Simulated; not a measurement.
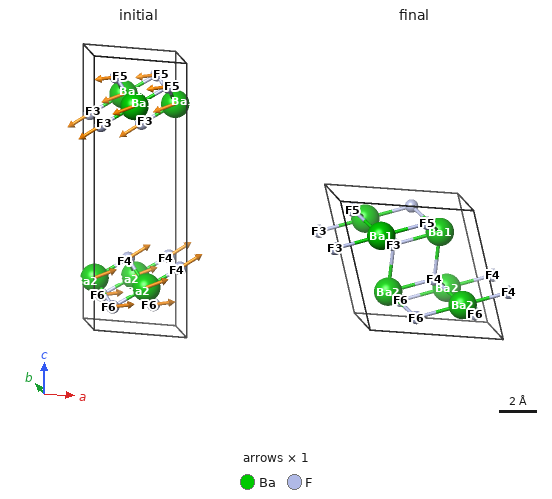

The structure of solid BaF₂ (built on the TiS2-12 type type) before (left) and after (right) a relaxation, at one scale. The orange arrows give the displacements (the part carried along by the change of the cell is left out), at their true length.

A ball-and-stick model of the conventional cell (2 times the calculation's cell), seen slightly off an axis. Lengths and directions refer to the drawn axes.

Computed with an electronic-structure code, DFT, PBEsol, plane waves, PAW.

Input file:
```yaml
crystal:
  lattice:
    - [2.61122888, -1.507517, 0.0]
    - [2.61122888, 1.507517, 0.0]
    - [-1.95656751, 0.0, 15.32511944]
  atoms:
    - { symbol: Ba, position: [0.43624758, 0.43624758, 0.82913222] }
    - { symbol: Ba, position: [0.56375242, 0.56375242, 0.17086778] }
    - { symbol: F, position: [0.07206526, 0.07206526, 0.74846194] }
    - { symbol: F, position: [0.92793474, 0.92793474, 0.25153806] }
    - { symbol: F, position: [0.79918654, 0.79918654, 0.90961896] }
    - { symbol: F, position: [0.20081346, 0.20081346, 0.09038104] }
kpoints:
  mp_grid: { grid: [8, 8, 2] }
hamiltonian:
  xc: pbesol
scf:
  occupations: { method: fermi_dirac, width: 0.03 }
relax:
  f_tol: 0.01
  cell: {}
  max_steps: 120
```

Launched with:
```bash
dft run input.yaml --threads 2 --pin off --max-ram 2211MiB --backend cpu --events-out ev --progress --plain --runs-dir out
```

**Summarise the run.**

The largest moves relative to the cell, 1.46 Å, are those of F3 and F4. F3 goes along [−3 0 −2]. By element the largest moves are F 1.46 Å, Ba 1.33 Å. Cell: a 5.222 → 7.513 Å (+43.9 %), b 3.015 → 4.338 Å (+43.9 %), c 15.450 → 7.522 Å (−51.3 %), β 97.3° → 109.4°. Volume −4.2 %. Near-neighbour distances that change, for instance: Ba1–F4 8.982 → 2.659 Å, Ba1–F6 4.366 → 2.659 Å, Ba1–Ba1 3.015 → 4.338 Å, Ba1–F3 2.134 → 2.657 Å. New bonds form, among them: Ba1–F4 (8.98 → 2.66 Å), Ba1–F6 (4.37 → 2.66 Å), Ba2–F3 (8.98 → 2.66 Å), Ba2–F5 (4.37 → 2.66 Å). Bond angles that change, for instance: F4–Ba2–F4 89.8° → 109.4°, Ba2–F4–Ba2 89.9° → 109.4°, F4–Ba2–F6 90.0° → 70.6°. The space group (tolerance 0.01 Å) goes from C2/m (No. 12) to Fm-3m (No. 225). Over 35 accepted moves (40 points after the start) the energy falls by 2682 meV per atom. The largest force component goes from 8.2 to under 0.0001 eV/Å. Pressure: 71.94 GPa at the start and 0.01 GPa at the end. The line search rejected the trial step at point 23 of the run. The SCF was repeated 4 times at an unchanged geometry on a basis and grid sized afresh for the cell, which shifted the energy by 242 meV per atom at most. The run took 3.3 min on 2 threads of Arm Neoverse V2 (shared host), peak memory 0.47 GiB.
